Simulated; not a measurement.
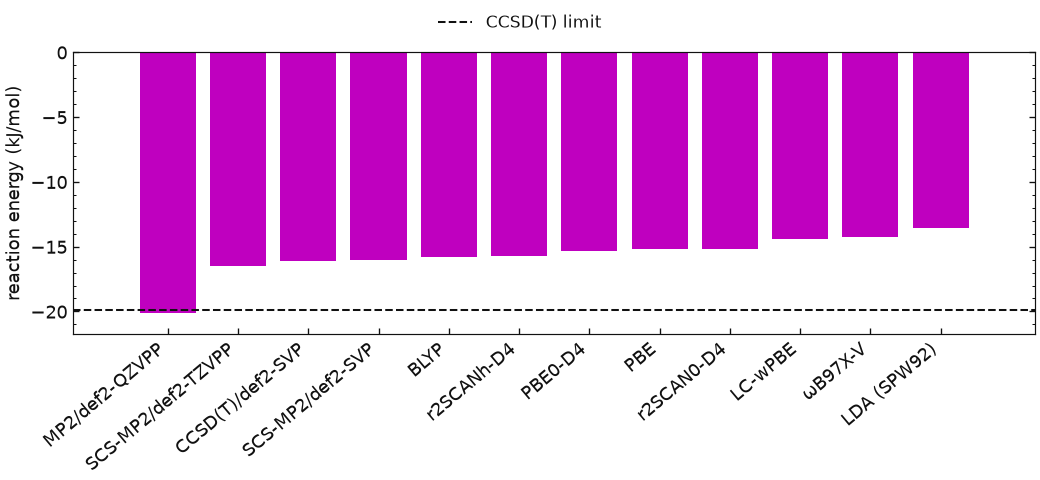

Electronic reaction energy of C₃H₈Se (CC[Se]C) + SiSbH₅ ([SiH3][SbH2]) → CH₇SbSi ([CH3][SbH][SiH3]) + C₂H₆Se (CC[SeH]) (SMILES in brackets) at several levels (functionals in def2-TZVPP unless a basis is named), isolated molecules at PBE0-D4 triple-zeta geometries, minima by their frequencies, no zero-point or thermal terms. The line is frozen-core CCSD(T) at the basis limit (MP2 extrapolated from triple and quadruple zeta, plus CCSD(T) less MP2 in a smaller set). No dispersion term is added to BLYP, PBE and LC-wPBE. The distance of MP2/def2-QZVPP, SCS-MP2/def2-TZVPP, CCSD(T)/def2-SVP and SCS-MP2/def2-SVP to the limit includes basis error. Core potentials past Kr.

Q: What range do the values span, the line included?

A: From −20.2 kJ/mol (MP2/def2-QZVPP) to −13.6 kJ/mol (LDA (SPW92)).

Q: Give the values.

A:
```csv
level,kJ/mol,less CCSD(T) limit
MP2/def2-QZVPP,−20.2,−0.2
SCS-MP2/def2-TZVPP,−16.5,3.4
CCSD(T)/def2-SVP,−16.1,3.8
SCS-MP2/def2-SVP,−16.0,3.9
BLYP,−15.8,4.1
r2SCANh-D4,−15.7,4.2
PBE0-D4,−15.3,4.6
PBE,−15.2,4.7
r2SCAN0-D4,−15.2,4.7
LC-wPBE,−14.4,5.5
ωB97X-V,−14.2,5.7
LDA (SPW92),−13.6,6.3
CCSD(T) limit,−19.9,0.0
```

Caveats: no scalar relativity up to krypton; outer-core shells are correlated without core-valence functions, which makes the correlated values less sure; spin-orbit coupling is left out, and with Sb it can shift these values; one conformer of each flexible molecule.
